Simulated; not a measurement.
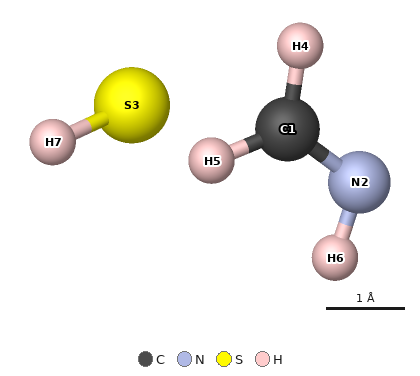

Figure 1. The starting structure (ball-and-stick view, seen at a tilt; atoms are numbered from 1 in the order of the input).

## CH4NS: molecular dynamics (part 1 of 4)

System: CH4NS, multiplicity 2.
Method: UKS PBE-D4/def2-SVP.

It belongs to a series of runs on one base structure; here: dynamics from the highest image of the converged band. Figures and captions count atoms from 1; the log counts them from 0 in places.

Input
```yaml
crystal:
  periodic: [false, false, false]
  atoms:
    - { symbol: C, position_ang: [0.318161, -0.794987, 0.136186] }
    - { symbol: "N", position_ang: [0.224914, -0.756204, 1.411528] }
    - { symbol: S, position_ang: [-1.44295, 1.256052, -0.82257] }
    - { symbol: H, position_ang: [-0.130015, -1.642665, -0.421335] }
    - { symbol: H, position_ang: [0.874501, -0.053769, -0.493549] }
    - { symbol: H, position_ang: [0.658639, 0.10925, 1.781657] }
    - { symbol: H, position_ang: [-0.503149, 1.882423, -1.591917] }
magnetization:
  spin_polarized: true
  initial_magnetization: 1
basis:
  gaussian: { orbitals: def2-SVP }
hamiltonian:
  xc: pbe
  dispersion: d4
md:
  timestep: 0.5
  n_steps: 200
  ensemble: nve
  temperature: 100.0
  initial_velocities: maxwell_boltzmann
  seed: 9335
```

Hardware: 2 threads of Arm Neoverse V2, 24 GiB of memory available, shared host.

Launched with:
```bash
dft run input.yaml --threads 2 --pin off --max-ram 3072MiB --backend cpu --events-out ev --progress --plain --runs-dir out
```

Output
```
Engine: dft, aarch64-unknown-linux-gnu
Functional definition: PBE
  parameter kappa = 0.804
  parameter beta = 0.06672455060314922
  exchange = pbe_x(kappa = kappa, mu = beta*pi^2/3)
  correlation = pbe_c(beta = beta)
767 factors; their error is unknown
mean field evaluation 1: about -13403.4007 eV, gradient 4.0e1 eV
mean field evaluation 2: about -13286.5091 eV, gradient 1.0e2 eV
mean field evaluation 4: about -13411.2735 eV, gradient 8.3e0 eV
mean field evaluation 8: about -13411.8063 eV, gradient 1.4e0 eV
mean field evaluation 16: about -13411.7975 eV, gradient 2.7e-3 eV
mean field evaluation 32: about -13411.7975 eV, gradient 2.6e-6 eV
mean field -13411.79754442 eV, -492.8744689146 hartree, gradient 2.6e-6 eV, S^2 0.754054; 4 other end points of the search recorded, 0 dependent functions left out
the calculation of the forces begins
reference -13411.79757091 eV, -492.8744698881 hartree; 17, 16 occupied and 49, 50 virtual orbitals, 767 factors
md step     0: t =     0.00 fs  T =   100.0 K  F+E_penalty+E_count = -13411.89268875 eV  E_kin = 0.064630 eV  conserved = -13411.82805875 eV  (102 SCF iters)
these checks for a lower state are left out or cut short: starts, cluster_reference, orbital_swaps, neighbouring_geometries, increment
767 factors; their error is unknown
mean field -13411.79533185 eV, -492.8743876041 hartree, gradient 9.5e-6 eV, S^2 0.754067; 0 other end points of the search recorded, 0 dependent functions left out
the calculation of the forces begins
reference -13411.79535835 eV, -492.8743885779 hartree; 17, 16 occupied and 49, 50 virtual orbitals, 767 factors
md step     1: t =     0.50 fs  T =    96.7 K  F+E_penalty+E_count = -13411.89051353 eV  E_kin = 0.062484 eV  conserved = -13411.82802969 eV  (47 SCF iters)
[... from here on the SCF iterations and repeated set-up lines of each step are left out, up to the last step ...]
md step     2: t =     1.00 fs  T =    87.4 K  F+E_penalty+E_count = -13411.88437772 eV  E_kin = 0.056455 eV  conserved = -13411.82792289 eV  (46 SCF iters)
md step     3: t =     1.50 fs  T =    74.6 K  F+E_penalty+E_count = -13411.87598809 eV  E_kin = 0.048215 eV  conserved = -13411.82777354 eV  (46 SCF iters)
md step     4: t =     2.00 fs  T =    62.0 K  F+E_penalty+E_count = -13411.86768945 eV  E_kin = 0.040049 eV  conserved = -13411.82764034 eV  (47 SCF iters)
md step     5: t =     2.50 fs  T =    52.6 K  F+E_penalty+E_count = -13411.86155599 eV  E_kin = 0.033978 eV  conserved = -13411.82757826 eV  (36 SCF iters)
md step     6: t =     3.00 fs  T =    47.9 K  F+E_penalty+E_count = -13411.85855795 eV  E_kin = 0.030951 eV  conserved = -13411.82760708 eV  (39 SCF iters)
md step     7: t =     3.50 fs  T =    47.3 K  F+E_penalty+E_count = -13411.85826096 eV  E_kin = 0.030560 eV  conserved = -13411.82770128 eV  (36 SCF iters)
md step     8: t =     4.00 fs  T =    48.6 K  F+E_penalty+E_count = -13411.85920782 eV  E_kin = 0.031400 eV  conserved = -13411.82780801 eV  (47 SCF iters)
md step     9: t =     4.50 fs  T =    49.3 K  F+E_penalty+E_count = -13411.85972128 eV  E_kin = 0.031843 eV  conserved = -13411.82787798 eV  (46 SCF iters)
md step    10: t =     5.00 fs  T =    47.6 K  F+E_penalty+E_count = -13411.85866884 eV  E_kin = 0.030782 eV  conserved = -13411.82788718 eV  (47 SCF iters)
md step    11: t =     5.50 fs  T =    43.3 K  F+E_penalty+E_count = -13411.85585313 eV  E_kin = 0.028013 eV  conserved = -13411.82784020 eV  (47 SCF iters)
md step    12: t =     6.00 fs  T =    37.4 K  F+E_penalty+E_count = -13411.85196225 eV  E_kin = 0.024202 eV  conserved = -13411.82776035 eV  (46 SCF iters)
md step    13: t =     6.50 fs  T =    31.8 K  F+E_penalty+E_count = -13411.84821779 eV  E_kin = 0.020541 eV  conserved = -13411.82767699 eV  (47 SCF iters)
md step    14: t =     7.00 fs  T =    28.3 K  F+E_penalty+E_count = -13411.84591450 eV  E_kin = 0.018298 eV  conserved = -13411.82761609 eV  (35 SCF iters)
md step    15: t =     7.50 fs  T =    28.5 K  F+E_penalty+E_count = -13411.84600385 eV  E_kin = 0.018409 eV  conserved = -13411.82759522 eV  (38 SCF iters)
md step    16: t =     8.00 fs  T =    32.8 K  F+E_penalty+E_count = -13411.84881005 eV  E_kin = 0.021189 eV  conserved = -13411.82762109 eV  (38 SCF iters)
md step    17: t =     8.50 fs  T =    40.6 K  F+E_penalty+E_count = -13411.85392318 eV  E_kin = 0.026235 eV  conserved = -13411.82768826 eV  (38 SCF iters)
md step    18: t =     9.00 fs  T =    50.3 K  F+E_penalty+E_count = -13411.86029109 eV  E_kin = 0.032512 eV  conserved = -13411.82777888 eV  (46 SCF iters)
md step    19: t =     9.50 fs  T =    59.8 K  F+E_penalty+E_count = -13411.86650954 eV  E_kin = 0.038645 eV  conserved = -13411.82786500 eV  (45 SCF iters)
md step    20: t =    10.00 fs  T =    67.1 K  F+E_penalty+E_count = -13411.87126546 eV  E_kin = 0.043350 eV  conserved = -13411.82791576 eV  (45 SCF iters)
md step    21: t =    10.50 fs  T =    71.0 K  F+E_penalty+E_count = -13411.87381268 eV  E_kin = 0.045903 eV  conserved = -13411.82791015 eV  (46 SCF iters)
md step    22: t =    11.00 fs  T =    71.8 K  F+E_penalty+E_count = -13411.87428191 eV  E_kin = 0.046431 eV  conserved = -13411.82785080 eV  (45 SCF iters)
md step    23: t =    11.50 fs  T =    70.9 K  F+E_penalty+E_count = -13411.87362015 eV  E_kin = 0.045851 eV  conserved = -13411.82776903 eV  (47 SCF iters)
md step    24: t =    12.00 fs  T =    70.2 K  F+E_penalty+E_count = -13411.87309751 eV  E_kin = 0.045385 eV  conserved = -13411.82771275 eV  (47 SCF iters)
md step    25: t =    12.50 fs  T =    71.0 K  F+E_penalty+E_count = -13411.87358313 eV  E_kin = 0.045866 eV  conserved = -13411.82771738 eV  (46 SCF iters)
md step    26: t =    13.00 fs  T =    73.1 K  F+E_penalty+E_count = -13411.87501184 eV  E_kin = 0.047230 eV  conserved = -13411.82778225 eV  (47 SCF iters)
md step    27: t =    13.50 fs  T =    75.1 K  F+E_penalty+E_count = -13411.87639428 eV  E_kin = 0.048524 eV  conserved = -13411.82787008 eV  (48 SCF iters)
md step    28: t =    14.00 fs  T =    75.0 K  F+E_penalty+E_count = -13411.87637736 eV  E_kin = 0.048446 eV  conserved = -13411.82793104 eV  (46 SCF iters)
md step    29: t =    14.50 fs  T =    71.3 K  F+E_penalty+E_count = -13411.87400052 eV  E_kin = 0.046068 eV  conserved = -13411.82793219 eV  (46 SCF iters)
md step    30: t =    15.00 fs  T =    64.0 K  F+E_penalty+E_count = -13411.86920980 eV  E_kin = 0.041338 eV  conserved = -13411.82787178 eV  (47 SCF iters)
md step    31: t =    15.50 fs  T =    54.4 K  F+E_penalty+E_count = -13411.86290394 eV  E_kin = 0.035130 eV  conserved = -13411.82777417 eV  (47 SCF iters)
md step    32: t =    16.00 fs  T =    44.7 K  F+E_penalty+E_count = -13411.85657504 eV  E_kin = 0.028901 eV  conserved = -13411.82767431 eV  (47 SCF iters)
md step    33: t =    16.50 fs  T =    37.4 K  F+E_penalty+E_count = -13411.85177119 eV  E_kin = 0.024168 eV  conserved = -13411.82760304 eV  (37 SCF iters)
md step    34: t =    17.00 fs  T =    34.1 K  F+E_penalty+E_count = -13411.84960872 eV  E_kin = 0.022030 eV  conserved = -13411.82757881 eV  (36 SCF iters)
md step    35: t =    17.50 fs  T =    35.4 K  F+E_penalty+E_count = -13411.85047113 eV  E_kin = 0.022865 eV  conserved = -13411.82760575 eV  (37 SCF iters)
md step    36: t =    18.00 fs  T =    40.6 K  F+E_penalty+E_count = -13411.85393448 eV  E_kin = 0.026259 eV  conserved = -13411.82767542 eV  (46 SCF iters)
md step    37: t =    18.50 fs  T =    48.2 K  F+E_penalty+E_count = -13411.85889882 eV  E_kin = 0.031129 eV  conserved = -13411.82776951 eV  (46 SCF iters)
md step    38: t =    19.00 fs  T =    55.7 K  F+E_penalty+E_count = -13411.86388334 eV  E_kin = 0.036021 eV  conserved = -13411.82786270 eV  (47 SCF iters)
md step    39: t =    19.50 fs  T =    61.1 K  F+E_penalty+E_count = -13411.86743549 eV  E_kin = 0.039509 eV  conserved = -13411.82792654 eV  (47 SCF iters)
md step    40: t =    20.00 fs  T =    62.9 K  F+E_penalty+E_count = -13411.86858385 eV  E_kin = 0.040647 eV  conserved = -13411.82793643 eV  (47 SCF iters)
md step    41: t =    20.50 fs  T =    60.9 K  F+E_penalty+E_count = -13411.86721671 eV  E_kin = 0.039334 eV  conserved = -13411.82788236 eV  (47 SCF iters)
md step    42: t =    21.00 fs  T =    56.4 K  F+E_penalty+E_count = -13411.86422036 eV  E_kin = 0.036441 eV  conserved = -13411.82777926 eV  (47 SCF iters)
md step    43: t =    21.50 fs  T =    51.9 K  F+E_penalty+E_count = -13411.86122722 eV  E_kin = 0.033559 eV  conserved = -13411.82766815 eV  (47 SCF iters)
md step    44: t =    22.00 fs  T =    50.1 K  F+E_penalty+E_count = -13411.85997080 eV  E_kin = 0.032370 eV  conserved = -13411.82760115 eV  (99 SCF iters)
md step    45: t =    22.50 fs  T =    52.4 K  F+E_penalty+E_count = -13411.86148776 eV  E_kin = 0.033874 eV  conserved = -13411.82761377 eV  (37 SCF iters)
md step    46: t =    23.00 fs  T =    58.6 K  F+E_penalty+E_count = -13411.86558019 eV  E_kin = 0.037877 eV  conserved = -13411.82770314 eV  (38 SCF iters)
md step    47: t =    23.50 fs  T =    66.6 K  F+E_penalty+E_count = -13411.87086026 eV  E_kin = 0.043031 eV  conserved = -13411.82782906 eV  (46 SCF iters)
md step    48: t =    24.00 fs  T =    73.4 K  F+E_penalty+E_count = -13411.87536076 eV  E_kin = 0.047423 eV  conserved = -13411.82793747 eV  (46 SCF iters)
md step    49: t =    24.50 fs  T =    76.4 K  F+E_penalty+E_count = -13411.87736482 eV  E_kin = 0.049377 eV  conserved = -13411.82798823 eV  (46 SCF iters)
md step    50: t =    25.00 fs  T =    74.4 K  F+E_penalty+E_count = -13411.87603711 eV  E_kin = 0.048068 eV  conserved = -13411.82796950 eV  (46 SCF iters)
md step    51: t =    25.50 fs  T =    67.7 K  F+E_penalty+E_count = -13411.87162821 eV  E_kin = 0.043733 eV  conserved = -13411.82789509 eV  (46 SCF iters)
md step    52: t =    26.00 fs  T =    58.0 K  F+E_penalty+E_count = -13411.86527685 eV  E_kin = 0.037484 eV  conserved = -13411.82779285 eV  (47 SCF iters)
md step    53: t =    26.50 fs  T =    47.8 K  F+E_penalty+E_count = -13411.85857983 eV  E_kin = 0.030887 eV  conserved = -13411.82769330 eV  (48 SCF iters)
md step    54: t =    27.00 fs  T =    39.4 K  F+E_penalty+E_count = -13411.85310876 eV  E_kin = 0.025487 eV  conserved = -13411.82762145 eV  (48 SCF iters)
md step    55: t =    27.50 fs  T =    34.7 K  F+E_penalty+E_count = -13411.85000036 eV  E_kin = 0.022406 eV  conserved = -13411.82759427 eV  (36 SCF iters)
md step    56: t =    28.00 fs  T =    34.1 K  F+E_penalty+E_count = -13411.84968469 eV  E_kin = 0.022067 eV  conserved = -13411.82761761 eV  (35 SCF iters)
md step    57: t =    28.50 fs  T =    37.3 K  F+E_penalty+E_count = -13411.85179498 eV  E_kin = 0.024110 eV  conserved = -13411.82768450 eV  (45 SCF iters)
md step    58: t =    29.00 fs  T =    42.6 K  F+E_penalty+E_count = -13411.85528704 eV  E_kin = 0.027513 eV  conserved = -13411.82777434 eV  (48 SCF iters)
md step    59: t =    29.50 fs  T =    47.8 K  F+E_penalty+E_count = -13411.85877396 eV  E_kin = 0.030918 eV  conserved = -13411.82785578 eV  (45 SCF iters)
md step    60: t =    30.00 fs  T =    51.3 K  F+E_penalty+E_count = -13411.86102166 eV  E_kin = 0.033126 eV  conserved = -13411.82789550 eV  (45 SCF iters)
md step    61: t =    30.50 fs  T =    52.0 K  F+E_penalty+E_count = -13411.86145962 eV  E_kin = 0.033587 eV  conserved = -13411.82787300 eV  (44 SCF iters)
md step    62: t =    31.00 fs  T =    50.6 K  F+E_penalty+E_count = -13411.86047921 eV  E_kin = 0.032684 eV  conserved = -13411.82779522 eV  (46 SCF iters)
md step    63: t =    31.50 fs  T =    48.9 K  F+E_penalty+E_count = -13411.85930678 eV  E_kin = 0.031607 eV  conserved = -13411.82769985 eV  (47 SCF iters)
md step    64: t =    32.00 fs  T =    49.2 K  F+E_penalty+E_count = -13411.85941617 eV  E_kin = 0.031777 eV  conserved = -13411.82763914 eV  (48 SCF iters)
md step    65: t =    32.50 fs  T =    52.7 K  F+E_penalty+E_count = -13411.86173517 eV  E_kin = 0.034086 eV  conserved = -13411.82764945 eV  (46 SCF iters)
md step    66: t =    33.00 fs  T =    59.4 K  F+E_penalty+E_count = -13411.86609830 eV  E_kin = 0.038370 eV  conserved = -13411.82772793 eV  (47 SCF iters)
md step    67: t =    33.50 fs  T =    67.2 K  F+E_penalty+E_count = -13411.87129032 eV  E_kin = 0.043456 eV  conserved = -13411.82783454 eV  (47 SCF iters)
md step    68: t =    34.00 fs  T =    73.9 K  F+E_penalty+E_count = -13411.87564955 eV  E_kin = 0.047732 eV  conserved = -13411.82791791 eV  (47 SCF iters)
md step    69: t =    34.50 fs  T =    77.2 K  F+E_penalty+E_count = -13411.87785245 eV  E_kin = 0.049909 eV  conserved = -13411.82794390 eV  (46 SCF iters)
md step    70: t =    35.00 fs  T =    76.7 K  F+E_penalty+E_count = -13411.87744955 eV  E_kin = 0.049541 eV  conserved = -13411.82790854 eV  (46 SCF iters)
md step    71: t =    35.50 fs  T =    72.9 K  F+E_penalty+E_count = -13411.87494601 eV  E_kin = 0.047113 eV  conserved = -13411.82783263 eV  (44 SCF iters)
md step    72: t =    36.00 fs  T =    67.7 K  F+E_penalty+E_count = -13411.87149291 eV  E_kin = 0.043745 eV  conserved = -13411.82774836 eV  (46 SCF iters)
md step    73: t =    36.50 fs  T =    63.0 K  F+E_penalty+E_count = -13411.86839517 eV  E_kin = 0.040710 eV  conserved = -13411.82768497 eV  (47 SCF iters)
md step    74: t =    37.00 fs  T =    60.3 K  F+E_penalty+E_count = -13411.86664569 eV  E_kin = 0.038984 eV  conserved = -13411.82766167 eV  (35 SCF iters)
md step    75: t =    37.50 fs  T =    60.2 K  F+E_penalty+E_count = -13411.86661368 eV  E_kin = 0.038929 eV  conserved = -13411.82768453 eV  (46 SCF iters)
md step    76: t =    38.00 fs  T =    62.2 K  F+E_penalty+E_count = -13411.86794350 eV  E_kin = 0.040197 eV  conserved = -13411.82774629 eV  (47 SCF iters)
md step    77: t =    38.50 fs  T =    64.7 K  F+E_penalty+E_count = -13411.86966973 eV  E_kin = 0.041842 eV  conserved = -13411.82782787 eV  (44 SCF iters)
md step    78: t =    39.00 fs  T =    65.9 K  F+E_penalty+E_count = -13411.87052440 eV  E_kin = 0.042623 eV  conserved = -13411.82790148 eV  (44 SCF iters)
md step    79: t =    39.50 fs  T =    64.1 K  F+E_penalty+E_count = -13411.86938064 eV  E_kin = 0.041444 eV  conserved = -13411.82793674 eV  (44 SCF iters)
md step    80: t =    40.00 fs  T =    58.5 K  F+E_penalty+E_count = -13411.86572846 eV  E_kin = 0.037818 eV  conserved = -13411.82791091 eV  (44 SCF iters)
md step    81: t =    40.50 fs  T =    49.8 K  F+E_penalty+E_count = -13411.86001886 eV  E_kin = 0.032197 eV  conserved = -13411.82782137 eV  (45 SCF iters)
md step    82: t =    41.00 fs  T =    40.2 K  F+E_penalty+E_count = -13411.85368529 eV  E_kin = 0.025991 eV  conserved = -13411.82769420 eV  (47 SCF iters)
md step    83: t =    41.50 fs  T =    32.7 K  F+E_penalty+E_count = -13411.84872403 eV  E_kin = 0.021145 eV  conserved = -13411.82757937 eV  (46 SCF iters)
md step    84: t =    42.00 fs  T =    30.0 K  F+E_penalty+E_count = -13411.84691986 eV  E_kin = 0.019391 eV  conserved = -13411.82752897 eV  (37 SCF iters)
md step    85: t =    42.50 fs  T =    33.2 K  F+E_penalty+E_count = -13411.84905177 eV  E_kin = 0.021483 eV  conserved = -13411.82756846 eV  (37 SCF iters)
md step    86: t =    43.00 fs  T =    41.5 K  F+E_penalty+E_count = -13411.85450716 eV  E_kin = 0.026826 eV  conserved = -13411.82768099 eV  (47 SCF iters)
md step    87: t =    43.50 fs  T =    52.2 K  F+E_penalty+E_count = -13411.86153596 eV  E_kin = 0.033719 eV  conserved = -13411.82781720 eV  (46 SCF iters)
md step    88: t =    44.00 fs  T =    62.0 K  F+E_penalty+E_count = -13411.86800019 eV  E_kin = 0.040077 eV  conserved = -13411.82792295 eV  (45 SCF iters)
md step    89: t =    44.50 fs  T =    68.5 K  F+E_penalty+E_count = -13411.87220951 eV  E_kin = 0.044245 eV  conserved = -13411.82796453 eV  (95 SCF iters)
md step    90: t =    45.00 fs  T =    70.4 K  F+E_penalty+E_count = -13411.87345828 eV  E_kin = 0.045520 eV  conserved = -13411.82793778 eV  (45 SCF iters)
md step    91: t =    45.50 fs  T =    68.5 K  F+E_penalty+E_count = -13411.87211221 eV  E_kin = 0.044250 eV  conserved = -13411.82786196 eV  (45 SCF iters)
md step    92: t =    46.00 fs  T =    64.3 K  F+E_penalty+E_count = -13411.86932464 eV  E_kin = 0.041557 eV  conserved = -13411.82776721 eV  (45 SCF iters)
md step    93: t =    46.50 fs  T =    60.2 K  F+E_penalty+E_count = -13411.86656844 eV  E_kin = 0.038885 eV  conserved = -13411.82768354 eV  (46 SCF iters)
md step    94: t =    47.00 fs  T =    58.1 K  F+E_penalty+E_count = -13411.86515781 eV  E_kin = 0.037524 eV  conserved = -13411.82763406 eV  (34 SCF iters)
md step    95: t =    47.50 fs  T =    59.2 K  F+E_penalty+E_count = -13411.86587430 eV  E_kin = 0.038243 eV  conserved = -13411.82763164 eV  (34 SCF iters)
md step    96: t =    48.00 fs  T =    63.6 K  F+E_penalty+E_count = -13411.86875781 eV  E_kin = 0.041081 eV  conserved = -13411.82767730 eV  (33 SCF iters)
md step    97: t =    48.50 fs  T =    70.1 K  F+E_penalty+E_count = -13411.87309287 eV  E_kin = 0.045334 eV  conserved = -13411.82775930 eV  (44 SCF iters)
md step    98: t =    49.00 fs  T =    77.0 K  F+E_penalty+E_count = -13411.87760139 eV  E_kin = 0.049747 eV  conserved = -13411.82785394 eV  (44 SCF iters)
md step    99: t =    49.50 fs  T =    81.8 K  F+E_penalty+E_count = -13411.88082423 eV  E_kin = 0.052895 eV  conserved = -13411.82792965 eV  (45 SCF iters)
md step   100: t =    50.00 fs  T =    83.0 K  F+E_penalty+E_count = -13411.88161803 eV  E_kin = 0.053662 eV  conserved = -13411.82795634 eV  (47 SCF iters)
md step   101: t =    50.50 fs  T =    80.0 K  F+E_penalty+E_count = -13411.87961582 eV  E_kin = 0.051697 eV  conserved = -13411.82791896 eV  (47 SCF iters)
md step   102: t =    51.00 fs  T =    73.7 K  F+E_penalty+E_count = -13411.87544291 eV  E_kin = 0.047614 eV  conserved = -13411.82782924 eV  (45 SCF iters)
md step   103: t =    51.50 fs  T =    66.2 K  F+E_penalty+E_count = -13411.87051915 eV  E_kin = 0.042793 eV  conserved = -13411.82772580 eV  (45 SCF iters)
md step   104: t =    52.00 fs  T =    60.0 K  F+E_penalty+E_count = -13411.86646196 eV  E_kin = 0.038806 eV  conserved = -13411.82765564 eV  (46 SCF iters)
md step   105: t =    52.50 fs  T =    56.8 K  F+E_penalty+E_count = -13411.86436570 eV  E_kin = 0.036717 eV  conserved = -13411.82764828 eV  (46 SCF iters)
md step   106: t =    53.00 fs  T =    56.7 K  F+E_penalty+E_count = -13411.86435635 eV  E_kin = 0.036659 eV  conserved = -13411.82769785 eV  (45 SCF iters)
md step   107: t =    53.50 fs  T =    58.7 K  F+E_penalty+E_count = -13411.86567589 eV  E_kin = 0.037906 eV  conserved = -13411.82776975 eV  (45 SCF iters)
```

The PBE-D4/def2-SVP dynamics run behind this (7 atoms in its input) took 4.4 min of wall time on 2 threads of Arm Neoverse V2. The machine was shared, so the time is rough. The program was a development build.
